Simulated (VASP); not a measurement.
# A vacancy on the Al site in Al, part 3 of 3

How easily does a vacancy on the Al site form in Al? The host is relaxed first, then a supercell is run with and without the defect.

VASP 6.6.1; PBEsol; plane waves and PAW (Al).

So far. Step 2 (Relaxing the host crystal): The run ended after 2 ionic steps, 0.003 eV below its first step, once forces and stress met EDIFFG = -0.02. Step 3 (The perfect supercell): The host is treated as a metal, as its relaxation found a gap under 0.3 eV or none, and only the neutral defect is run.

## (4) Relaxing the defect

System of this step: Al. The cell holds 63 atoms: 63 Al. Cell: a = 11.352 Å, b = 11.352 Å, c = 11.352 Å, α = 60.0°, β = 60.0°, γ = 60.0°. It derives from Al. Nearest the centre at fractional (0.000, 0.000, 0.000): Al1 at 2.84 Å, Al3 at 2.84 Å, Al4 at 2.84 Å, Al7 at 2.84 Å, Al13 at 2.84 Å, Al16 at 2.84 Å, Al12 at 2.84 Å, Al19 at 2.84 Å.

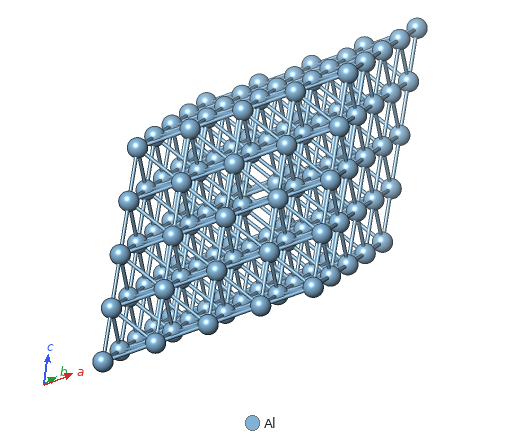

The cell of this step (aluminium light blue). Some periodic images of atoms are drawn too.

The host is treated as a metal, since its gap is under 0.3 eV or closed. The run keeps 48 symmetry operations, which cuts the number of k-points but bars distortions that break them. The atoms relax at the host's fixed cell.

Input file INCAR:

```
SYSTEM = Al
PREC = Normal
ENCUT = 300
EDIFF = 1E-05
NELM = 120
ISMEAR = 1
SIGMA = 0.2
LREAL = Auto
ALGO = Fast
GGA = PS
NBANDS = 144
LORBIT = 11
LWAVE = .FALSE.
LCHARG = .TRUE.
KPAR = 4
NCORE = 2
IBRION = 2
NSW = 50
ISIF = 2
EDIFFG = -0.03
POTIM = 0.4
MAXMIX = 40
ISYM = 2
```

Input file POSCAR:

```
Al
1.0
    0.0000000000      8.0270485368      8.0270485368
    8.0270485368      0.0000000000      8.0270485368
    8.0270485368      8.0270485368      0.0000000000
Al
63
Direct
    0.0000000000      0.0000000000      0.2500000000
    0.0000000000      0.0000000000      0.5000000000
    0.0000000000      0.0000000000      0.7500000000
    0.0000000000      0.2500000000      0.0000000000
    0.0000000000      0.2500000000      0.2500000000
    0.0000000000      0.2500000000      0.5000000000
    0.0000000000      0.2500000000      0.7500000000
    0.0000000000      0.5000000000      0.0000000000
    0.0000000000      0.5000000000      0.2500000000
    0.0000000000      0.5000000000      0.5000000000
    0.0000000000      0.5000000000      0.7500000000
    0.0000000000      0.7500000000      0.0000000000
    0.0000000000      0.7500000000      0.2500000000
    0.0000000000      0.7500000000      0.5000000000
    0.0000000000      0.7500000000      0.7500000000
    0.2500000000      0.0000000000      0.0000000000
    0.2500000000      0.0000000000      0.2500000000
    0.2500000000      0.0000000000      0.5000000000
    0.2500000000      0.0000000000      0.7500000000
    0.2500000000      0.2500000000      0.0000000000
    0.2500000000      0.2500000000      0.2500000000
    0.2500000000      0.2500000000      0.5000000000
    0.2500000000      0.2500000000      0.7500000000
    0.2500000000      0.5000000000      0.0000000000
    0.2500000000      0.5000000000      0.2500000000
    0.2500000000      0.5000000000      0.5000000000
    0.2500000000      0.5000000000      0.7500000000
    0.2500000000      0.7500000000      0.0000000000
    0.2500000000      0.7500000000      0.2500000000
    0.2500000000      0.7500000000      0.5000000000
    0.2500000000      0.7500000000      0.7500000000
    0.5000000000      0.0000000000      0.0000000000
    0.5000000000      0.0000000000      0.2500000000
    0.5000000000      0.0000000000      0.5000000000
    0.5000000000      0.0000000000      0.7500000000
    0.5000000000      0.2500000000      0.0000000000
    0.5000000000      0.2500000000      0.2500000000
    0.5000000000      0.2500000000      0.5000000000
    0.5000000000      0.2500000000      0.7500000000
    0.5000000000      0.5000000000      0.0000000000
    0.5000000000      0.5000000000      0.2500000000
    0.5000000000      0.5000000000      0.5000000000
    0.5000000000      0.5000000000      0.7500000000
    0.5000000000      0.7500000000      0.0000000000
    0.5000000000      0.7500000000      0.2500000000
    0.5000000000      0.7500000000      0.5000000000
    0.5000000000      0.7500000000      0.7500000000
    0.7500000000      0.0000000000      0.0000000000
    0.7500000000      0.0000000000      0.2500000000
    0.7500000000      0.0000000000      0.5000000000
    0.7500000000      0.0000000000      0.7500000000
    0.7500000000      0.2500000000      0.0000000000
    0.7500000000      0.2500000000      0.2500000000
    0.7500000000      0.2500000000      0.5000000000
    0.7500000000      0.2500000000      0.7500000000
    0.7500000000      0.5000000000      0.0000000000
    0.7500000000      0.5000000000      0.2500000000
    0.7500000000      0.5000000000      0.5000000000
    0.7500000000      0.5000000000      0.7500000000
    0.7500000000      0.7500000000      0.0000000000
    0.7500000000      0.7500000000      0.2500000000
    0.7500000000      0.7500000000      0.5000000000
    0.7500000000      0.7500000000      0.7500000000
```

Input file KPOINTS:

```
Automatic mesh
0
Gamma
4 4 4
0 0 0
```

The projector-augmented-wave data sets are Al (PBE family, release 64).

On the command line:

```console
$ mpirun -np 8 vasp_std
```

What it wrote:

```text
[banner, memory and clock lines left out]
running    8 mpi-ranks, on    1 nodes
 distrk:  each k-point on    2 cores,    4 groups
 distr:  one band on    2 cores,    1 groups

 POSCAR found type information on POSCAR Al
 POSCAR found :  1 types and      63 ions
 [... a notice as in an earlier step ...]

 LDA part: xc-table for (Slater+PW92), standard interpolation
 POSCAR, INCAR and KPOINTS ok, starting setup
 FFT: planning ... GRIDC
 FFT: planning ... GRID_SOFT
 FFT: planning ... GRID
 WAVECAR not read
 entering main loop
       N       E                     dE             d eps       ncg     rms          rms(c)
DAV:   1     0.114358757729E+03    0.11436E+03   -0.46277E+04  2312   0.679E+02
DAV:   2    -0.239381651088E+03   -0.35374E+03   -0.32891E+03  2736   0.114E+02
DAV:   3    -0.258756362642E+03   -0.19375E+02   -0.18553E+02  2768   0.223E+01
DAV:   4    -0.259105934925E+03   -0.34957E+00   -0.34620E+00  2784   0.325E+00
DAV:   5    -0.259112825640E+03   -0.68907E-02   -0.68789E-02  2752   0.490E-01    0.119E+01
RMM:   6    -0.257802919562E+03    0.13099E+01   -0.63461E-01  2304   0.907E-01    0.685E+00
RMM:   7    -0.257117241904E+03    0.68568E+00   -0.32958E-01  2304   0.880E-01    0.119E+00
RMM:   8    -0.257073866616E+03    0.43375E-01   -0.37795E-02  2304   0.351E-01    0.666E-01
RMM:   9    -0.257070140986E+03    0.37256E-02   -0.66792E-03  2339   0.175E-01    0.336E-01
RMM:  10    -0.257069341289E+03    0.79970E-03   -0.18339E-03  2401   0.869E-02    0.372E-02
RMM:  11    -0.257069308847E+03    0.32442E-04   -0.50114E-04  2407   0.476E-02    0.634E-02
RMM:  12    -0.257069310404E+03   -0.15571E-05   -0.10816E-04  2359   0.207E-02    0.150E-02
RMM:  13    -0.257069298904E+03    0.11501E-04   -0.16607E-05  1581   0.850E-03    0.192E-02
RMM:  14    -0.257069295103E+03    0.38006E-05   -0.43077E-06  1432   0.435E-03
   1 F= -.25706930E+03 E0= -.25706169E+03  d E =-.257069E+03
 curvature:   0.00 expect dE= 0.000E+00 dE for cont linesearch  0.000E+00
 trial: gam= 0.00000 g(F)=  0.395E-01 g(S)=  0.000E+00 ort = 0.000E+00 (trialstep = 0.100E+01)
 search vector abs. value=  0.395E-01
 bond charge predicted
       N       E                     dE             d eps       ncg     rms          rms(c)
DAV:   1    -0.257104332709E+03   -0.35034E-01   -0.21307E-01  2720   0.920E-01    0.166E-01
RMM:   2    -0.257103769986E+03    0.56272E-03   -0.11590E-02  2304   0.219E-01    0.346E-01
RMM:   3    -0.257103820506E+03   -0.50520E-04   -0.12136E-03  2325   0.783E-02    0.366E-02
RMM:   4    -0.257103848021E+03   -0.27515E-04   -0.29488E-04  2349   0.382E-02    0.377E-02
RMM:   5    -0.257103853613E+03   -0.55918E-05   -0.50320E-05  1976   0.154E-02
   2 F= -.25710385E+03 E0= -.25709706E+03  d E =-.345585E-01
[...]
3 F= -.25715434E+03 E0= -.25714996E+03  d E =-.850486E-01
[...]
4 F= -.25715472E+03 E0= -.25715059E+03  d E =-.854251E-01
[...]
5 F= -.25716085E+03 E0= -.25715652E+03  d E =-.612728E-02
 trial-energy change:   -0.006127  1 .order   -0.005986   -0.007809   -0.004164
 step:   3.0077(harm=  3.5701)  dis= 0.00686  next Energy=  -257.162596 (dE=-0.788E-02)
 bond charge predicted
       N       E                     dE             d eps       ncg     rms          rms(c)
DAV:   1    -0.257162953485E+03   -0.21117E-02   -0.46403E-02  2520   0.459E-01    0.213E-01
RMM:   2    -0.257162803163E+03    0.15032E-03   -0.29245E-03  2304   0.117E-01    0.211E-01
RMM:   3    -0.257162835769E+03   -0.32606E-04   -0.29726E-04  2306   0.405E-02    0.811E-02
RMM:   4    -0.257162838381E+03   -0.26122E-05   -0.41677E-05  1952   0.145E-02
   6 F= -.25716284E+03 E0= -.25715836E+03  d E =-.811822E-02
 curvature:  -1.87 expect dE=-0.669E-03 dE for cont linesearch -0.747E-04
 trial: gam=-0.09525 g(F)=  0.358E-03 g(S)=  0.000E+00 ort = 0.464E-03 (trialstep = 0.193E+01)
 search vector abs. value=  0.319E-03
 reached required accuracy - stopping structural energy minimisation
```

Wall time 94 s (8 MPI ranks of Intel Xeon Platinum 8488C (Sapphire Rapids), shared host); peak memory 3 GiB.

Parts of OUTCAR (step 4):

```text
The static configuration has the point symmetry O_h .

 Found      8 irreducible k-points:

   NELECT =     189.0000    total number of electrons

 E-fermi :   7.9965

 k-point     1 :       0.0000    0.0000    0.0000
  band No.  band energies     occupation
    ...
     97       7.4225      2.00038
     98       7.7200      2.06480
     99       7.7200      2.06480
    100       7.7200      2.06480
    101       7.7307      2.06802
    102       8.1833     -0.03364
    103       8.2191     -0.06645
    104       8.2191     -0.06645
    105       8.2706     -0.06558
    106       8.2706     -0.06558
    ...

 k-point     2 :       0.2500    0.0000    0.0000
  band No.  band energies     occupation
    ...
     94       7.7393      2.06986
     95       7.8199      2.01668
     96       7.8651      1.88799
     97       7.8651      1.88799
     98       7.9479      1.39799
     99       8.6440     -0.00005
    100       8.6440     -0.00005
    101       8.6760     -0.00002
    102       8.6760     -0.00002
    103       8.6892     -0.00001
    ...

  Total       -2.8562361     -2.8562361     -2.8562361      0.0000000      0.0000000      0.0000000
  in kB       -4.4239176     -4.4239176     -4.4239176      0.0000000      0.0000000      0.0000000
  external PRESSURE =      -4.4239176 kB  Pullay stress =       0.0000000 kB

 POSITION                                       TOTAL-FORCE (eV/Angst)
 -----------------------------------------------------------------------------------
      1.96849      9.99553      8.02705         0.010294      0.010294     -0.000000
     12.04057      4.01352      8.02705        -0.000000      0.000000     -0.000000
     14.08561      6.05856      8.02705        -0.010294     -0.010294     -0.000000
      1.96849      0.00000      1.96849         0.010294      0.000000      0.010294
      4.01384     10.03368     10.03368        -0.012386     -0.007265     -0.007265
      6.02042     12.04026     10.03368         0.007265      0.012386     -0.007265
      8.02705     14.08561      9.99553        -0.000000     -0.010294      0.010294
     12.04057      8.02705      4.01352        -0.000000      0.000000     -0.000000
      6.02042     10.03368     12.04026         0.007265     -0.007265      0.012386
      8.02705      4.01352      4.01352        -0.000000      0.000000     -0.000000
     10.03368      6.02042      4.01384        -0.007265      0.007265     -0.012386
      6.05856      0.00000      6.05856        -0.010294      0.000000     -0.010294
      8.02705      1.96849      6.05856        -0.000000      0.010294     -0.010294
     10.03368      4.01384      6.02042        -0.007265     -0.012386      0.007265
     12.04026      6.02042      6.02042         0.012386      0.007265      0.007265
      8.02705      1.96849      9.99553        -0.000000      0.010294      0.010294
     10.03368      4.01384     10.03368        -0.007265     -0.012386     -0.007265
     12.04026      6.02042     10.03368         0.012386      0.007265     -0.007265
      6.05856      8.02705      1.96849        -0.010294      0.000000      0.010294
     10.03368     10.03368      4.01384        -0.007265     -0.007265     -0.012386
      4.01352      4.01352      4.01352        -0.000000      0.000000     -0.000000
      6.02042      6.02042      4.01384         0.007265      0.007265     -0.012386
      8.02705      8.02705      4.01171        -0.000000      0.000000      0.004866
     12.04026     10.03368      6.02042         0.012386     -0.007265      0.007265
      6.02042      4.01384      6.02042         0.007265     -0.012386      0.007265
      8.02705      6.01778      6.01778        -0.000000     -0.004021     -0.004021
     10.03631      8.02705      6.01778         0.004021      0.000000     -0.004021
      6.05856      1.96849      8.02705        -0.010294      0.010294     -0.000000
      8.02705      4.01171      8.02705        -0.000000      0.004866     -0.000000
     10.03631      6.01778      8.02705         0.004021     -0.004021     -0.000000
     12.04239      8.02705      8.02705        -0.004866      0.000000     -0.000000
     16.05410     12.04057     12.04057        -0.000000      0.000000     -0.000000
     10.03368      6.02042     12.04026        -0.007265      0.007265      0.012386
     12.04057      8.02705     12.04057        -0.000000      0.000000     -0.000000
      6.02042     10.03368      4.01384         0.007265     -0.007265     -0.012386
     10.03368     12.04026      6.02042        -0.007265      0.012386      0.007265
      4.01384      6.02042      6.02042        -0.012386      0.007265      0.007265
      6.01778      8.02705      6.01778        -0.004021      0.000000     -0.004021
[...]
-----------------------------------------------------------------------------------
    total drift:                                0.000000     -0.000000     -0.000000

  FREE ENERGIE OF THE ION-ELECTRON SYSTEM (eV)
  ---------------------------------------------------
  free  energy   TOTEN  =      -257.1628383811 eV

  energy  without entropy=     -257.1493901578  energy(sigma->0) =     -257.15835564

 total charge
# of ion       s       p       d       tot
------------------------------------------
    1        0.433   0.348   0.000   0.782
    2        0.429   0.348   0.000   0.777
    3        0.433   0.348   0.000   0.782
    4        0.433   0.348   0.000   0.782
    5        0.430   0.350   0.000   0.781
    6        0.430   0.350   0.000   0.781
    7        0.433   0.348   0.000   0.782
    8        0.429   0.348   0.000   0.777
    9        0.430   0.350   0.000   0.781
   10        0.429   0.348   0.000   0.777
   11        0.430   0.350   0.000   0.781
   12        0.433   0.348   0.000   0.782
   13        0.433   0.348   0.000   0.782
   14        0.430   0.350   0.000   0.781
   15        0.430   0.350   0.000   0.781
   16        0.433   0.348   0.000   0.782
   17        0.430   0.350   0.000   0.781
   18        0.430   0.350   0.000   0.781
   19        0.433   0.348   0.000   0.782
   20        0.430   0.350   0.000   0.781
   21        0.430   0.352   0.000   0.782
   22        0.430   0.350   0.000   0.781
   23        0.431   0.350   0.000   0.781
   24        0.430   0.350   0.000   0.781
   25        0.430   0.350   0.000   0.781
   26        0.430   0.352   0.000   0.782
   27        0.430   0.352   0.000   0.782
   28        0.433   0.348   0.000   0.782
   29        0.431   0.350   0.000   0.781
   30        0.430   0.352   0.000   0.782
   31        0.431   0.350   0.000   0.781
   32        0.429   0.348   0.000   0.777
   33        0.430   0.350   0.000   0.781
   34        0.429   0.348   0.000   0.777
   35        0.430   0.350   0.000   0.781
   36        0.430   0.350   0.000   0.781
   37        0.430   0.350   0.000   0.781
[...]
--------------------------------------------------
tot         27.131  22.049   0.000  49.180

[... 8 parts as in an earlier step ...]

[... 6 further parts left out ...]
```

Relaxation path:

| step | energy less that of the first step (eV) | largest force (eV/Å) |
| --- | --- | --- |
| 1 | 0.0000 | 0.2831 |
| 2 | -0.0346 | 0.2236 |
| 3 | -0.0850 | 0.0602 |
| 4 | -0.0854 | 0.0694 |
| 5 | -0.0916 | 0.0420 |
| 6 | -0.0935 | 0.0161 |

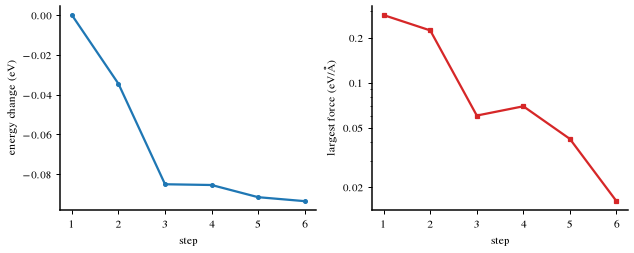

Energy and largest force along the relaxation.

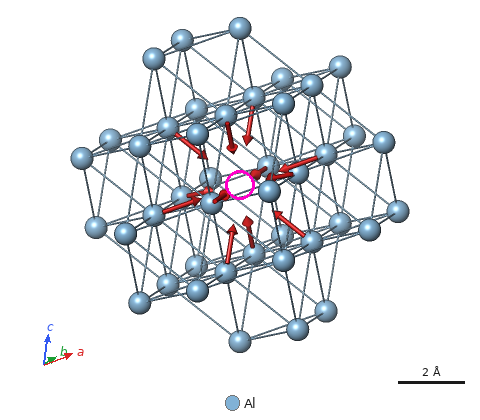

Displacements in the relaxation near the centre, exaggerated; the longest in the cell stands for 0.05 Å. A ring marks the centre wherever it is empty.

The atoms that moved most (Å):

| atom | dx | dy | dz | length |
| --- | --- | --- | --- | --- |
| Al3 | 0.038 | 0.038 | 0.000 | 0.054 |
| Al12 | 0.038 | 0.000 | 0.038 | 0.054 |
| Al48 | 0.000 | 0.038 | 0.038 | 0.054 |
| Al13 | 0.000 | -0.038 | 0.038 | 0.054 |
| Al28 | 0.038 | -0.038 | 0.000 | 0.054 |
| Al19 | 0.038 | 0.000 | -0.038 | 0.054 |
| Al49 | -0.038 | 0.000 | 0.038 | 0.054 |
| Al7 | 0.000 | 0.038 | -0.038 | 0.054 |

Numbers from this step:

* electronic cycles: 38
* electrons: 189
* free energy (TOTEN): -257.1628 eV
* energy at zero smearing: -257.1584 eV
* Fermi energy: 7.997 eV

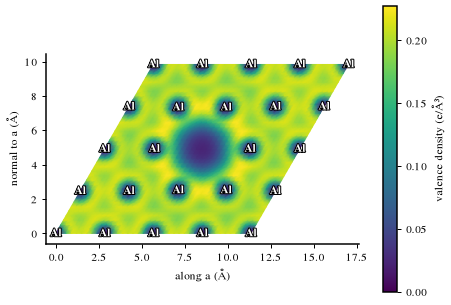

Valence density in the ac plane at fractional y = 0.000, through the centre, with atoms of Al within 0.45 Å of it. It is the smooth field of the valence electrons, not physical close to the nuclei.

The run ended after 6 ionic steps, 0.094 eV below its first step, once the forces on the free atoms met EDIFFG = -0.03.

The 12 first neighbours (Al) lie 2.84 Å from the site in the perfect crystal and 2.78 Å on average after the relaxation (-1.9 %).

## (5) Putting the energies together

This step: point defect, PBEsol; plane waves and PAW (VASP 6.6.1).

This step runs nothing: it gathers the runs above.

Numbers from this step:

| Item | Value |
| --- | --- |
| formation energy of the neutral defect | 0.7798 eV |

Formation energy:

| formation energy (eV) | largest move (Å) |
| --- | --- |
| 0.7798 | 0.05413 |

E_f is E(defect cell) less E(perfect cell), corrected for the atoms exchanged with their references.

References, in eV an atom: Al -4.094 (the host). They were run at the supercell's cutoff and functional, without U, and count each element from its own phase.

## (6) Results

| Item | Value |
| --- | --- |
| formation energy at charge 0 | 0.780 eV |

**Reading.** A vacancy on the Al site costs 0.78 eV, with every exchanged atom at the energy of its element. The 12 first neighbours (Al) lie 2.84 Å from the site in the perfect crystal and 2.78 Å on average after the relaxation (-1.9 %). With metallic smearing the value can move by tenths of an eV with the k mesh. The supercell of 64 atoms is small, so interactions between images remain.

[Lines on the potential files, build, host, timing and source positions are cut from VASP's logs without a mark.]

[Logs are printed without paths, hosts, clocks, repeated set-up lines and the standing remarks that a program may print on its own settings, such as how far it seeks lower states.]

[Hosts, paths, dates, database ids (printed as entryN), source tags and the programs' standing remarks are cut or masked in the printed files.]

[Runs that stopped without an error message from VASP are left out.]

[In band tables of VASP the shares of atoms and orbitals are scaled to a sum of 1 inside the atoms' spheres.]
